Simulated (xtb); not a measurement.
# Geometry relaxation, with input and output: CH$_{3}$AlS (part 1 of 3)

CH$_{3}$AlS, computed with GFN1-xTB, ALPB solvent ether (xtb 6.7.1).

The geometry comes from this level: GFN2-xTB.

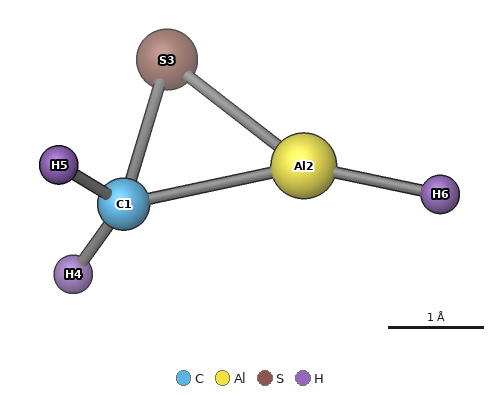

**Figure 1.** The input geometry (ball-and-stick view, seen at a tilt; atoms are numbered from 1 in the order of the input). Sticks mark near contacts. Bond lengths as drawn: Al–C 1.94 Å, Al–H 1.53 Å, Al–S 2.14 Å, C–H 1.09 Å and C–S 2.02 Å.

Input file (geom.xyz)
```
6
TiH2Cl2
C     -0.257850    -0.089020    -0.766100
Al     0.252630     0.493530     1.016090
S      0.516530    -1.543760     0.409730
H     -1.250020    -0.431350    -1.057810
H      0.377130    -0.043140    -1.650010
H      0.361580     1.613740     2.048100
```

File input.inp
```
$chrg 0
$spin 0
$end
```

Launched with:
```bash
xtb geom.xyz --ohess tight --alpb ether --gfn1 -I input.inp > xtb.out 2> xtb.err
```

Output
```
* xtb version 6.7.1
   ID    Z sym.   atoms
    1    6 C      1
    2   13 Al     2
    3   16 S      3
    4    1 H      4-6

           -------------------------------------------------
          |                Calculation Setup                |
           -------------------------------------------------

          program call               : xtb geom.xyz --ohess tight --alpb ether --gfn1 -I input.inp
          coordinate file            : geom.xyz
          omp threads                :                     1

########################################################################
[WARNING] Please study the warnings concerning your input carefully
-1- prog_main_parseArguments: The use of '--gfn1' is discouraged, please use '--gfn 1' next time
########################################################################

           -------------------------------------------------
          |                 G F N 1 - x T B                 |
           -------------------------------------------------

      * Hamiltonian:
        H0-scaling (s, p, d)           1.850000    2.250000    2.000000
        zeta-weighting                 0.000000
      * Dispersion:
        s8                             2.400000
        a1                             0.630000
        a2                             5.000000
        s9                             0.000000
      * Repulsion:
        kExp                           1.500000
        rExp                           1.000000
      * Coulomb:
        alpha                          2.000000
        third order                    atomic
        anisotropic                    false
      * Halogen bond correction:
        rad-scale                      1.300000
        damping                        0.440000

      * Solvation model:               ALPB
        Solvent                        ether
        Parameter file                 internal GFN1-xTB/ALPB
        Dielectric constant                4.3300E+00
        Reference state                gsolv [1 M gas/solution]
        Free energy shift                  1.3619E-02 Eh       8.5463E+00 kcal/mol
        Temperature                        2.9815E+02 K
        Density                            7.1300E-01 kg/L
        Solvent mass                       7.4120E+01 g/mol
        Interaction kernel             P16
        Born radius scaling (c1)           1.8244E+00
        Born radii integrator          GBOBC
        Born offset                        0.0000E+00 a0       0.0000E+00 AA
        H-bond correction              true
        Ion screening                  false
        Surface tension                    1.0000E-05 Eh       1.5569E+01 dyn/cm
        Grid points                               230 per atom

          ...................................................
          :                      SETUP                      :
          :.................................................:
          :  # basis functions                  30          :
          :  # atomic orbitals                  28          :
          :  # shells                           14          :
          :  # electrons                        16          :
          :  # halogen bonds                     0          :
          :  max. iterations                   250          :
          :  Hamiltonian                  GFN1-xTB          :
          :  restarted?                      false          :
          :  GBSA solvation                   true          :
          :  PC potential                    false          :
          :  electronic temp.          300.0000000     K    :
          :  accuracy                    1.0000000          :
          :  -> integral cutoff          0.2500000E+02      :
          :  -> integral neglect         0.1000000E-07      :
          :  -> SCF convergence          0.1000000E-05 Eh   :
          :  -> wf. convergence          0.2000000E-04 e    :
          :  Broyden damping             0.4000000          :
          :  net charge                          0          :
          :  unpaired electrons                  0          :
          ...................................................

 iter      E             dE          RMSdq      gap      omega  full diag
   1     -8.7348263 -0.873483E+01  0.673E+00    3.85       0.0  T
   2     -8.7390266 -0.420033E-02  0.397E+00    4.08       1.0  T
   3     -8.7341795  0.484712E-02  0.114E+00    3.99       1.0  T
   4     -8.7401163 -0.593685E-02  0.129E-01    4.06       1.0  T
   5     -8.7401529 -0.365949E-04  0.401E-02    4.06       1.0  T
   6     -8.7401543 -0.141060E-05  0.113E-02    4.06       3.6  T
   7     -8.7401545 -0.107860E-06  0.765E-04    4.06      53.4  T
   8     -8.7401545 -0.225542E-08  0.825E-05    4.06     495.0  T
   9     -8.7401545 -0.662581E-11  0.409E-06    4.06    9972.5  T

   *** convergence criteria satisfied after 9 iterations ***

         #    Occupation            Energy/Eh            Energy/eV
      -------------------------------------------------------------
         1        2.0000           -0.8363475             -22.7582
         2        2.0000           -0.5952784             -16.1984
         3        2.0000           -0.5315354             -14.4638
         4        2.0000           -0.5063102             -13.7774
         5        2.0000           -0.4712769             -12.8241
         6        2.0000           -0.4371683             -11.8960
         7        2.0000           -0.3996622             -10.8754
         8        2.0000           -0.3859717             -10.5028 (HOMO)
         9                         -0.2368369              -6.4447 (LUMO)
        10                         -0.2084291              -5.6716
        11                         -0.1334511              -3.6314
        12                         -0.0928953              -2.5278
        13                         -0.0883372              -2.4038
       ...                                ...                  ...
        28                          1.4298794              38.9090
      -------------------------------------------------------------
                  HL-Gap            0.1491348 Eh            4.0582 eV
             Fermi-level           -0.3114043 Eh           -8.4737 eV

 SCC (total)                   0 d,  0 h,  0 min,  0.004 sec
 SCC setup                      ...        0 min,  0.000 sec (  3.379%)
 Dispersion                     ...        0 min,  0.000 sec (  0.436%)
 classical contributions        ...        0 min,  0.000 sec (  0.129%)
 integral evaluation            ...        0 min,  0.001 sec ( 27.923%)
 iterations                     ...        0 min,  0.001 sec ( 26.023%)
 molecular gradient             ...        0 min,  0.002 sec ( 40.701%)
 printout                       ...        0 min,  0.000 sec (  1.285%)

         :::::::::::::::::::::::::::::::::::::::::::::::::::::
         ::                     SUMMARY                     ::
         :::::::::::::::::::::::::::::::::::::::::::::::::::::
         :: total energy              -8.680952926193 Eh    ::
         :: total w/o Gsasa/hb        -8.674569496539 Eh    ::
         :: gradient norm              0.023585805352 Eh/a0 ::
         :: HOMO-LUMO gap              4.058165073325 eV    ::
         ::.................................................::
         :: SCC energy                -8.740154453360 Eh    ::
         :: -> electrostatic           0.008404766522 Eh    ::
         :: -> Gsolv                  -0.006881249166 Eh    ::
         ::    -> Gelec               -0.000497819511 Eh    ::
         ::    -> Gsasa               -0.019601003599 Eh    ::
         ::    -> Ghb                 -0.000401840647 Eh    ::
         ::    -> Gshift               0.013619414591 Eh    ::
         :: repulsion energy           0.060778129769 Eh    ::
         :: dispersion energy         -0.001576602603 Eh    ::
         :: halogen bond corr.         0.000000000000 Eh    ::
         :: add. restraining           0.000000000000 Eh    ::
         :: total charge               0.000000000000 e     ::
         :::::::::::::::::::::::::::::::::::::::::::::::::::::

      -----------------------------------------------------------
     |                   =====================                   |
     |                        A N C O P T                        |
     |                   =====================                   |
     |               Approximate Normal Coordinate               |
     |                Rational Function Optimizer                |
      -----------------------------------------------------------
      -----------------------------------------------------------
     |                   =====================                   |
     |                        A N C O P T                        |
     |                   =====================                   |
     |               Approximate Normal Coordinate               |
     |                Rational Function Optimizer                |
      -----------------------------------------------------------

          ...................................................
          :                      SETUP                      :
          :.................................................:
          :   optimization level             tight          :
          :   max. optcycles                   200          :
          :   ANC micro-cycles                  20          :
          :   degrees of freedom                12          :
          :.................................................:
          :   RF solver                   davidson          :
          :   write xtbopt.log                true          :
          :   linear?                        false          :
          :   energy convergence         0.1000000E-05 Eh   :
          :   grad. convergence          0.8000000E-03 Eh/α :
          :   maxmium RF displ.          1.0000000          :
          :   Hlow (freq-cutoff)         0.1000000E-01      :
          :   Hmax (freq-cutoff)         5.0000000          :
          :   S6 in model hess.         20.0000000          :
          ...................................................

generating ANC from exact Hessian ...
Using Lindh-Hessian (1995)
 Shifting diagonal of input Hessian by    1.0250292873963838E-002
 Lowest  eigenvalues of input Hessian
    0.010000    0.000000    0.000000    0.000000    0.000000    0.000000
    0.000000    0.022692    0.027183    0.040762    0.067824    0.110544
    0.138195    0.232923    0.355897    0.544148    1.027133    1.044698
 Highest eigenvalues
    0.138195    0.232923    0.355897    0.544148    1.027133    1.044698

........................................................................
.............................. CYCLE    1 ..............................
........................................................................

 iter      E             dE          RMSdq      gap      omega  full diag
   1     -8.7401545 -0.874015E+01  0.100E-07    4.06       0.0  T
   2     -8.7401545  0.124345E-13  0.411E-08    4.06  100000.0  T
   3     -8.7401545 -0.106581E-13  0.277E-08    4.06  100000.0  T
     SCC iter.                  ...        0 min,  0.000 sec
     gradient                   ...        0 min,  0.002 sec
 * total energy  :    -8.6809529 Eh     change       -0.5684342E-13 Eh
   gradient norm :     0.0235857 Eh/α   predicted     0.0000000E+00 (-100.00%)
   displ. norm   :     0.1622228 α      lambda       -0.2325522E-02
   maximum displ.:     0.1042739 α      in ANC's #4, #7, #2, ...

........................................................................
.............................. CYCLE    2 ..............................
........................................................................

 iter      E             dE          RMSdq      gap      omega  full diag
   1     -8.7471268 -0.874713E+01  0.165E-01    4.29       0.0  T
   2     -8.7471960 -0.691725E-04  0.941E-02    4.32       1.0  T
   3     -8.7472075 -0.115293E-04  0.507E-02    4.32       1.0  T
   4     -8.7472094 -0.188278E-05  0.125E-02    4.32       3.3  T
   5     -8.7472097 -0.233014E-06  0.211E-03    4.32      19.3  T
   6     -8.7472097 -0.667670E-08  0.174E-04    4.32     234.6  T
   7     -8.7472097 -0.275246E-10  0.159E-05    4.32    2570.2  T
     SCC iter.                  ...        0 min,  0.001 sec
     gradient                   ...        0 min,  0.002 sec
 * total energy  :    -8.6817080 Eh     change       -0.7551022E-03 Eh
   gradient norm :     0.0130750 Eh/α   predicted    -0.1193361E-02 (  58.04%)
   displ. norm   :     0.0548455 α      lambda       -0.4990596E-03
   maximum displ.:     0.0340736 α      in ANC's #4, #2, #8, ...
```

The xtb run behind this (6 atoms in its input) took 0.18 s of wall time on one thread of Intel Xeon 6975P-C (Granite Rapids). The host was shared with other jobs.
